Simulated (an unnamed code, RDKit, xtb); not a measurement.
# C5H7FO2: which of the isomers drawn lies lowest?, part 2 of 2

Which of a sample of isomers of C5H7FO2 is the most stable in the gas at 298.15 K, and what are its properties? The sample is small against all isomers, and the most stable one of this formula need not be in it.

xtb, the unnamed code and PySCF; isolated molecules.

## 9. Energies at the top level

Each finalist gets a single point at CCSD(T)/def2-SVP + MP2/def2-TZVPP - MP2/def2-SVP.

c096a, CCSD(T)/def2-SVP:

Input file input.yaml:

```yaml
basis:
  gaussian:
    orbitals: def2-SVP
crystal:
  periodic: [false, false, false]
  atoms:
    - {symbol: C, position_ang: [-0.255444, -1.977313, -0.677867]}
    - {symbol: C, position_ang: [1.150700, -1.534727, -1.011295]}
    - {symbol: C, position_ang: [2.053801, -1.675188, 0.211084]}
    - {symbol: C, position_ang: [1.490656, -0.920705, 1.413739]}
    - {symbol: C, position_ang: [0.040561, -0.539313, 1.182488]}
    - {symbol: F, position_ang: [1.591138, -1.712619, 2.536589]}
    - {symbol: O, position_ang: [-0.936560, -2.686407, -1.357627]}
    - {symbol: O, position_ang: [-0.708432, -1.538745, 0.518001]}
    - {symbol: H, position_ang: [1.497362, -2.140381, -1.857491]}
    - {symbol: H, position_ang: [1.120450, -0.485901, -1.355821]}
    - {symbol: H, position_ang: [3.082063, -1.361683, -0.017641]}
    - {symbol: H, position_ang: [2.100151, -2.734244, 0.508188]}
    - {symbol: H, position_ang: [2.056474, 0.004885, 1.619092]}
    - {symbol: H, position_ang: [-0.452016, -0.370219, 2.149117]}
    - {symbol: H, position_ang: [-0.001917, 0.404353, 0.610693]}
correlation:
  method: ccsd_t
  frozen_orbitals: {C: 1, O: 1, F: 1, H: 0}
```

Started as:

```
$ dft run input.yaml --threads 4 --pin off --max-ram 7830MiB --events-out events.jsonl --progress --plain --runs-dir runs
```

The log of the run (excerpt; [...] marks lines left out):

```text
Warning: RAYON_NUM_THREADS=4 ignored (pool sized by the plan → 4); use --threads N
Functional definition: HF
  name "HF"
[...]
1481 factors; integrals over basis functions are off by at most 1.2e-3 eV
[...]
mean field -12034.07926144 eV, -442.2442558661 hartree, gradient 1.2e-6 eV, S^2 0.000000; 0 other end points of the search recorded, 0 dependent functions left out
8 core orbitals not correlated: weight in the atoms' cores, before any rotation towards them, 1.000 or more for the frozen orbitals, at most 0.000 for the correlated occupied ones
reference -12034.07926144 eV, -442.2442558661 hartree; 23, 23 occupied and 116, 116 virtual orbitals, 1481 factors
second order -33.08451473 eV of doubles, -0.00000000 eV of singles
cycle   1  -33.48471365 eV  change   -4.0e-1 eV  update   1.4e-1
[...]
cycle   9  -34.52494807 eV  change   -3.2e-5 eV  update   3.7e-5
perturbative correction -1.05044715 eV, -0.0386032208 hartree
Total energy: -12069.65465667 eV, -443.5516275267 hartree
```

It took 34 s on 4 threads of Arm Neoverse V2, shared host; peak memory 1.5 GiB.

## 10. c096a at MP2/def2-TZVPP

Changes to input.yaml since step 9:

```diff
@@ -1,4 +1 @@
-basis:
-  gaussian:
-    orbitals: def2-SVP
 crystal:
@@ -21,4 +18,4 @@
     - {symbol: H, position_ang: [-0.001917, 0.404353, 0.610693]}
-correlation:
-  method: ccsd_t
-  frozen_orbitals: {C: 1, O: 1, F: 1, H: 0}
+basis:
+  gaussian: {orbitals: def2-TZVPP}
+correlation: {method: mp2, frozen_orbitals: {C: 1, O: 1, F: 1, H: 0}}
```

Started as:

```
$ dft run input.yaml --threads 4 --pin off --max-ram 7830MiB --events-out events.jsonl --progress --plain --runs-dir runs
```

The log of the run:

```text
Warning: RAYON_NUM_THREADS=4 ignored (pool sized by the plan → 4); use --threads N
Functional definition: HF
  name "HF"
  exchange = exact_x
  correlation = 0
2135 factors; integrals over basis functions are off by at most 9.9e-4 eV
mean field evaluation 1: about -12042.2024 eV, gradient 5.0e1 eV
mean field evaluation 2: about -12042.6320 eV, gradient 5.0e1 eV
mean field evaluation 4: about -12048.1640 eV, gradient 6.5e0 eV
mean field evaluation 8: about -12048.2968 eV, gradient 5.9e-1 eV
mean field evaluation 16: about -12048.2991 eV, gradient 4.8e-6 eV
mean field -12048.29912860 eV, -442.7668263456 hartree, gradient 4.8e-6 eV, S^2 0.000000; 0 other end points of the search recorded, 0 dependent functions left out
8 core orbitals not correlated: weight in the atoms' cores, before any rotation towards them, 1.000 or more for the frozen orbitals, at most 0.000 for the correlated occupied ones
reference -12048.29912860 eV, -442.7668263456 hartree; 23, 23 occupied and 315, 315 virtual orbitals, 2135 factors
second order -41.55680440 eV of doubles, -0.00000000 eV of singles
Total energy: -12089.85593300 eV, -444.2940107391 hartree
```

Wall time 7.8 s (4 threads of Arm Neoverse V2, shared host); peak memory 1.4 GiB.

## 11. c125b at CCSD(T)/def2-SVP

Input file input.yaml:

```yaml
basis:
  gaussian:
    orbitals: def2-SVP
crystal:
  periodic: [false, false, false]
  atoms:
    - {symbol: C, position_ang: [-0.969236, 0.758055, -1.831171]}
    - {symbol: C, position_ang: [-0.603451, 0.924520, -0.389387]}
    - {symbol: C, position_ang: [-1.438675, 0.417154, 0.718853]}
    - {symbol: C, position_ang: [-0.121128, -0.264233, 0.416589]}
    - {symbol: C, position_ang: [0.990564, -0.051477, 1.377151]}
    - {symbol: F, position_ang: [0.043989, 2.099262, -0.172248]}
    - {symbol: O, position_ang: [1.004442, 0.757675, 2.266868]}
    - {symbol: O, position_ang: [2.015714, -0.879868, 1.130944]}
    - {symbol: H, position_ang: [-1.640883, 1.571788, -2.143926]}
    - {symbol: H, position_ang: [-1.480137, -0.199766, -1.997951]}
    - {symbol: H, position_ang: [-0.066923, 0.790071, -2.459643]}
    - {symbol: H, position_ang: [-2.366541, -0.114146, 0.495234]}
    - {symbol: H, position_ang: [-1.423731, 1.017462, 1.632618]}
    - {symbol: H, position_ang: [-0.109590, -1.227334, -0.098498]}
    - {symbol: H, position_ang: [2.696274, -0.669824, 1.788898]}
correlation:
  method: ccsd_t
  frozen_orbitals: {C: 1, O: 1, F: 1, H: 0}
```

Started as:

```
$ dft run input.yaml --threads 4 --pin off --max-ram 7830MiB --events-out events.jsonl --progress --plain --runs-dir runs
```

The log of the run (excerpt; [...] marks lines left out):

```text
Warning: RAYON_NUM_THREADS=4 ignored (pool sized by the plan → 4); use --threads N
Functional definition: HF
  name "HF"
[...]
1478 factors; integrals over basis functions are off by at most 1.2e-3 eV
[...]
mean field -12033.75082686 eV, -442.2321861178 hartree, gradient 1.0e-5 eV, S^2 0.000000; 0 other end points of the search recorded, 0 dependent functions left out
8 core orbitals not correlated: weight in the atoms' cores, before any rotation towards them, 1.000 or more for the frozen orbitals, at most 0.000 for the correlated occupied ones
reference -12033.75082686 eV, -442.2321861178 hartree; 23, 23 occupied and 116, 116 virtual orbitals, 1478 factors
second order -33.26480593 eV of doubles, -0.00000000 eV of singles
cycle   1  -33.57522513 eV  change   -3.1e-1 eV  update   1.3e-1
[...]
cycle   9  -34.59292302 eV  change   -3.4e-5 eV  update   2.6e-5
perturbative correction -1.06101789 eV, -0.0389916881 hartree
Total energy: -12069.40476777 eV, -443.5424442790 hartree
```

Wall time 35 s (4 threads of Arm Neoverse V2, shared host); peak memory 1.5 GiB.

## 12. Free energies and the winner

Energies in kcal/mol from c381a; G adds the thermal terms to the CCSD(T)/def2-SVP + MP2/def2-TZVPP - MP2/def2-SVP energy. The columns left of the relaxed level are at the tight-binding geometries.

```csv
label,SMILES,spin,GFN2-xTB,HF/STO-3G,r2SCAN-D4/def2-SVP,PBE0-D3(BJ)/def2-SVP,HF/def2-SVP,MP2/def2-SVP,CCSD(T)/def2-SVP + MP2/def2-TZVPP - MP2/def2-SVP,G,share at equilibrium,T1
c381a,O=C(O)/C=C/CCF,singlet,0.0,0.0,0.0,0.0,0.0,0.0,0.0,0.0,54.4 %,0.014
c096a,O=C1CC[C@H](F)CO1,singlet,-19.3,-42.3,-7.0,-8.2,-0.7,-3.8,-3.8,0.1,45.3 %,0.013
c977a,C=C(C)[C@H](F)C(=O)O,singlet,3.0,4.9,2.5,2.7,5.8,2.4,3.0,3.0,0.3 %,0.013
c125b,C[C@@]1(F)C[C@@H]1C(=O)O,singlet,-5.7,-7.5,-1.1,-1.6,6.9,-0.4,5.0,6.2,< 0.1 %,0.013
```

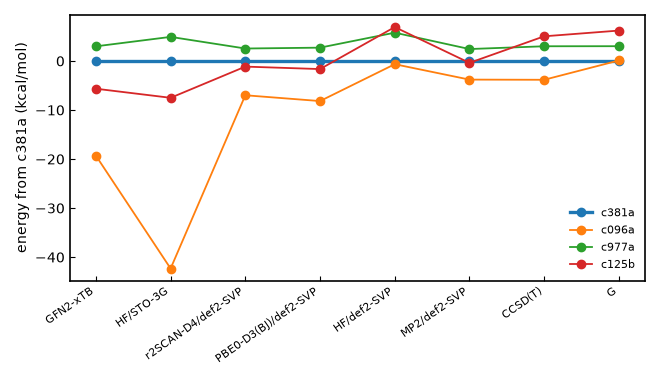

The finalists at each level, measured from c381a.

Lowest found: c381a, `O=C(O)/C=C/CCF`, a singlet. Bond lengths: C1–C2 1.478 Å, C2–C3 1.338 Å, C3–C4 1.490 Å, C4–C5 1.517 Å, C5–F6 1.372 Å, C1–O7 1.206 Å, C1–O8 1.342 Å, O8–H9 0.969 Å, C2–H10 1.094 Å, C3–H11 1.097 Å, C4–H12 1.102 Å, C4–H13 1.105 Å, C5–H14 1.103 Å, C5–H15 1.104 Å. Some angles: C1–C2–C3 120.4°, C2–C1–O7 125.8°, C2–C1–O8 111.6°, O7–C1–O8 122.6°, C2–C3–C4 125.3°, C3–C4–C5 112.9°, C4–C5–F6 110.0°, C1–C2–H10 117.3°, C3–C2–H10 122.3°, C2–C3–H11 117.6°.

```xyz
15

C     0.8058    1.8054   -0.4427
C     1.1054    0.4378    0.0300
C     0.2615   -0.1939    0.8538
C     0.4559   -1.5676    1.3963
C     0.3599   -1.6227    2.9096
F    -0.8789   -1.1963    3.3172
O    -0.1705    2.4527   -0.1569
O     1.7696    2.2708   -1.2527
H     1.4958    3.1632   -1.5140
H     2.0324   -0.0230   -0.3228
H    -0.6436    0.3426    1.1626
H     1.4261   -1.9832    1.0802
H    -0.3305   -2.2282    0.9881
H     0.5120   -2.6555    3.2667
H     1.1225   -0.9753    3.3760
```

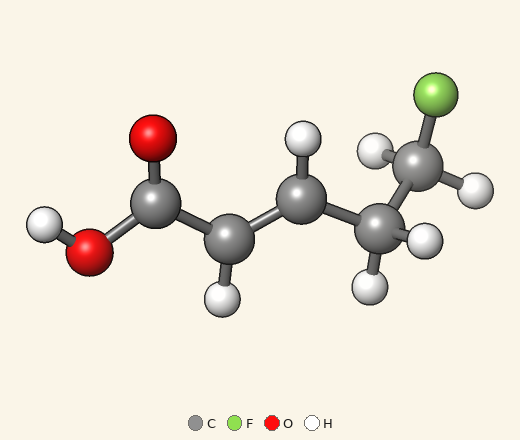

The lowest structure found, seen from a chosen angle (carbon grey, fluorine green, oxygen red, hydrogen white).

## 13. What came out

The summary covers parts 1 to 2.

| quantity | value |
| --- | --- |
| lowest structure found | O=C(O)/C=C/CCF, singlet |
| next finalist | O=C1CC[C@H](F)CO1, singlet, 0.1 kcal/mol higher in G |
| share at equilibrium, among the finalists | 54.4 % |
| funnel | 42 starts, 39 minima at GFN2-xTB, 18 screening runs, 6 relaxed, 4 ranked |

`O=C(O)/C=C/CCF` comes out lowest. Its margin of 0.1 kcal/mol is inside the likely error of CCSD(T)/def2-SVP + MP2/def2-TZVPP - MP2/def2-SVP with harmonic terms (about 1.5 kcal/mol), so the order of the first two is not settled. The thermal terms turn the order: in electronic energy alone `O=C1CC[C@H](F)CO1` is lowest. They come from GFN2-xTB, so the order rests on a rough term. With modes this soft, harmonic terms can't settle so small a difference. GFN2-xTB, r2SCAN-D4/def2-SVP, PBE0-D3(BJ)/def2-SVP, HF/def2-SVP and MP2/def2-SVP favour the singlet O=C1CC[C@H](F)CO1; HF/STO-3G favours the singlet F[C@]12CO[C@H](C1)OC2 (c600a, not a finalist). 9 minima inside the window were never screened. The search is not exhaustive (a finite list of starts, one conformer a finalist), so a lower isomer can't be ruled out. Only 14 drawn patterns were tried, so whole families of isomers are missing, and the result ranks this sample alone.
